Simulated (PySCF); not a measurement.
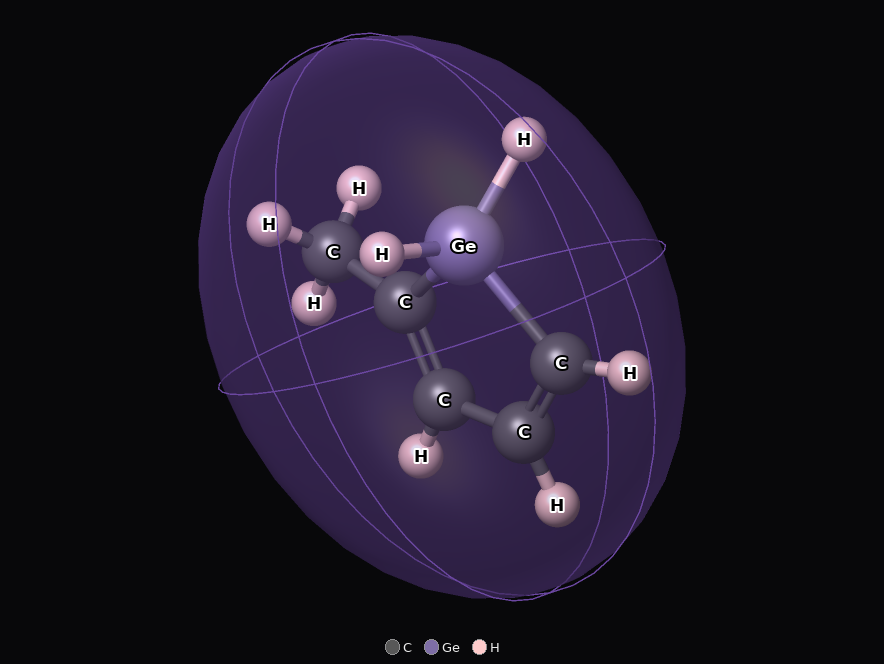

The ellipsoid shows the static dipole polarisability: its half-axes are proportional to the principal values. Geometry: a distorted geometry made from a computed GFN2-xTB structure, not a minimum. Method: ωB97X-D/def2-SVPD (PySCF 2.14.0).

### Give the principal values, the mean and the anisotropy.

Principal values 64.7, 101.3, 104.3 bohr³; mean 90.1 bohr³ (13.35 Å³); anisotropy 38.1 bohr³, so the longest axis is 1.61 times the shortest.

The TDDFT wB97X-D/def2-SVPD run behind this (14 atoms in its input) took 37 s on one thread (processor not recorded).
